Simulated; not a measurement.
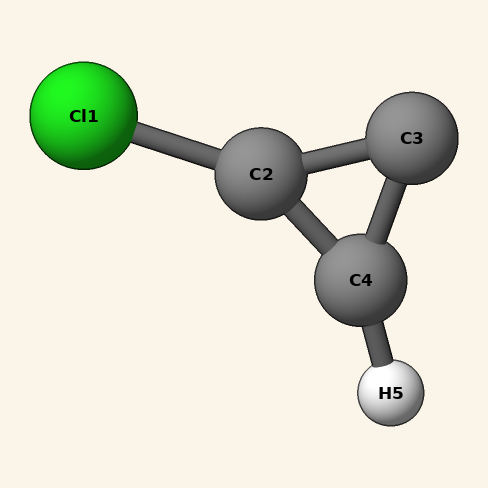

The questions are on Mulliken charges. The geometry was computed by an optimisation with PBE0-D4/def2-TZVP. No frequency run is at hand to confirm it as a minimum. Properties computed with RKS PBE0-D4/def2-TZVP.

Give the Mulliken charges atom by atom.

```csv
atom,value (e)
Cl1,0.02
C2,0.07
C3,−0.29
C4,0.03
H5,0.18
```

Mulliken values depend strongly on the basis set and can even reverse the polarity of a bond.

The PBE0-D4/def2-TZVP relaxation behind this (5 atoms in its input) took 15 s (wall time) on 2 threads of Arm Neoverse V1. The host was shared with other jobs. The program was a development build.
